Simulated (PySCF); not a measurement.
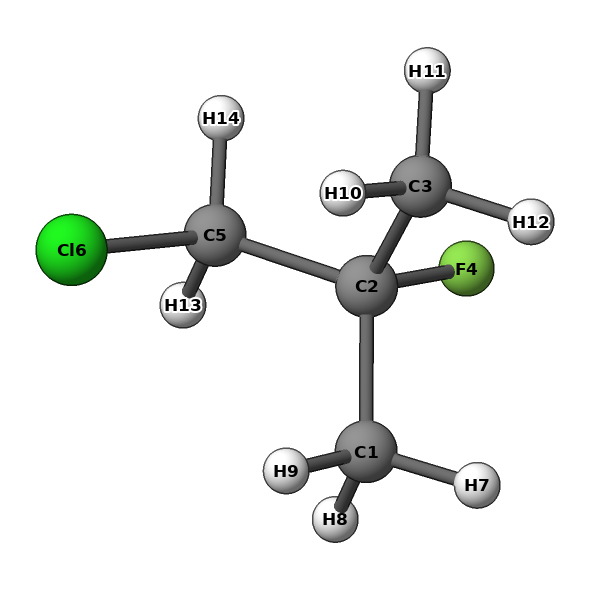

The questions are on isotropic NMR shieldings of the H atoms. Geometry: an end point of a reaction path computed with GFN2-xTB. Properties computed with GIAO PBE0/pcSseg-1 NMR shielding, non-relativistic, gas phase (PySCF 2.14.0).

List the isotropic NMR shieldings of the H atoms.

```csv
atom,σ (ppm)
H7,30.31
H8,30.45
H9,29.96
H10,29.95
H11,30.45
H12,30.31
H13,28.19
H14,28.19
```

Run time: the PBE0/pcSseg-1 NMR shielding run behind this (14 atoms in its input) took 13 s on one thread (processor not recorded).
